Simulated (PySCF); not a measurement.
# C₆H₁₃NOSi: what the fields show

| atom | x (Å) | y (Å) | z (Å) |
| --- | --- | --- | --- |
| C | -2.2908 | 1.2442 | -0.9164 |
| Si | -1.2540 | 0.0058 | 0.0817 |
| C | -2.3097 | -1.4466 | 0.7077 |
| C | 0.3697 | -0.5474 | -0.7653 |
| C | 1.3915 | 0.4021 | -0.1272 |
| C | 2.7595 | -0.1852 | -0.1619 |
| N | 3.6705 | 0.3477 | -0.8386 |
| C | 0.9079 | 0.6658 | 1.3078 |
| O | -0.4903 | 0.7723 | 1.3244 |
| H | -3.0263 | 1.7197 | -0.2760 |
| H | -2.8268 | 0.7461 | -1.7165 |
| H | -1.6825 | 2.0276 | -1.3577 |
| H | -2.8537 | -1.9110 | -0.1073 |
| H | -1.7130 | -2.2146 | 1.1907 |
| H | -3.0393 | -1.0966 | 1.4303 |
| H | 0.6129 | -1.5799 | -0.5103 |
| H | 0.3980 | -0.4656 | -1.8479 |
| H | 1.3975 | 1.3459 | -0.6764 |
| H | 2.8693 | -1.1137 | 0.4215 |
| H | 4.5683 | -0.1320 | -0.8321 |
| H | 1.2059 | -0.1602 | 1.9654 |
| H | 1.3252 | 1.5951 | 1.7033 |

Geometry: GFN2-xTB.

Level of theory: PySCF 2.14.0, PBE0/pcSseg-1, SCF density, gas phase, non-relativistic.

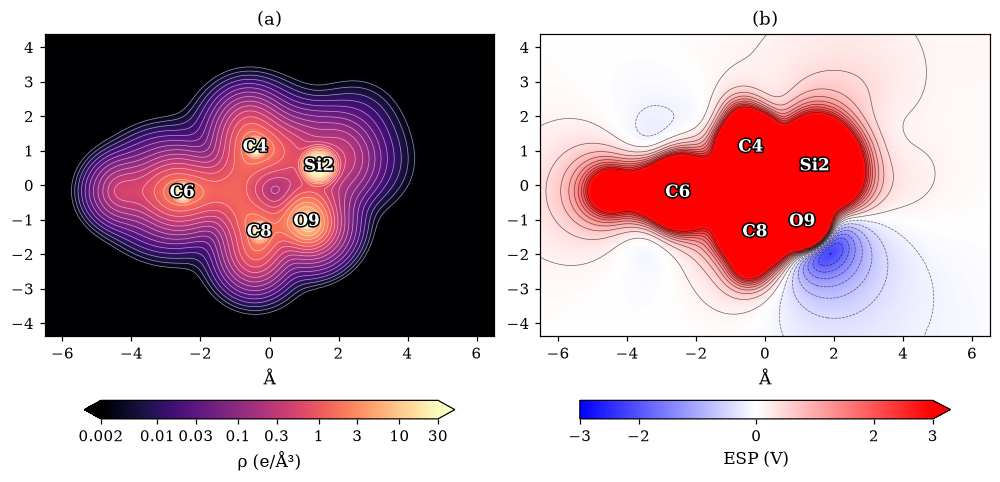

Figure 1. (a) total electron density; (b) electrostatic potential on the plane of atoms C4, Si2 and O9.

Question: What does the map show?

Answer: The section cuts through Si, C and O sites.
C–O (1.40 Å): ρ is about 2.1 e/Å³ halfway, with its minimum of 1.8 e/Å³ about 0.5 Å from C.
Si–O (1.65 Å): ρ at the midpoint is about 1.1 e/Å³.
C–Si (1.91 Å): ρ is about 0.91 e/Å³ halfway.
In this plane, outside the dense part of the molecule, the potential is most negative (−2.1 V) near O9.

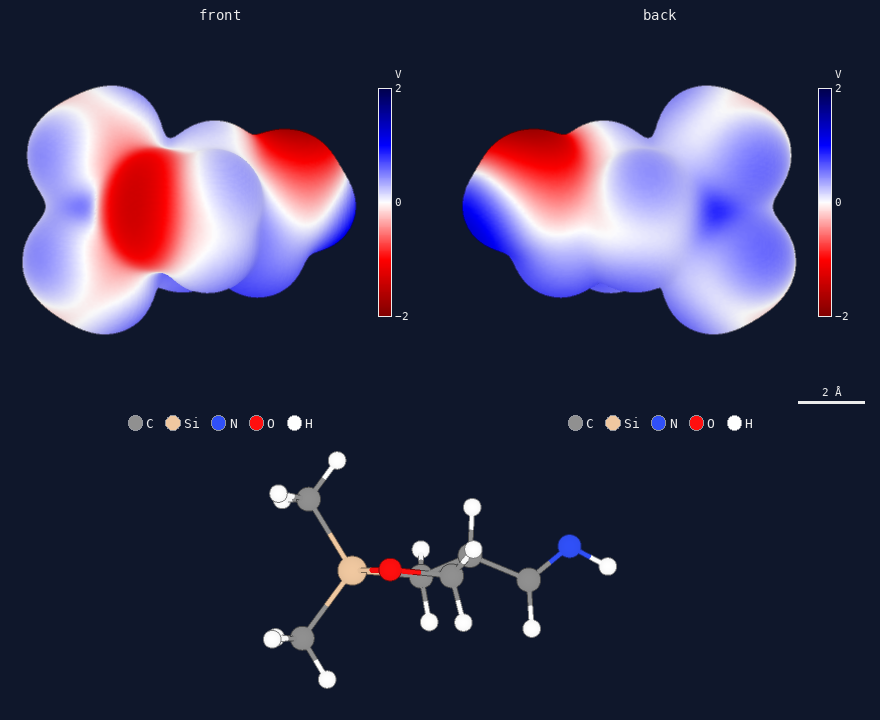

Figure 2. The molecular electrostatic potential painted on the density surface at 0.001 e/bohr³, seen from the front and from behind; the colour scale runs from red (negative) to blue (positive). The bare structure is drawn below in the same view.

Question: Where is the surface potential most negative and most positive?

Answer: The most negative region (about −1.6 V) lies over N7, the most positive (about +1.1 V) over H20. N7 is a likely acceptor of a hydrogen bond.

The PBE0/pcSseg-1 NMR shielding run behind this (22 atoms in its input) took 67 s on one thread of Arm Neoverse V1, with a peak memory of 1.1 GiB. The host was shared with other jobs.
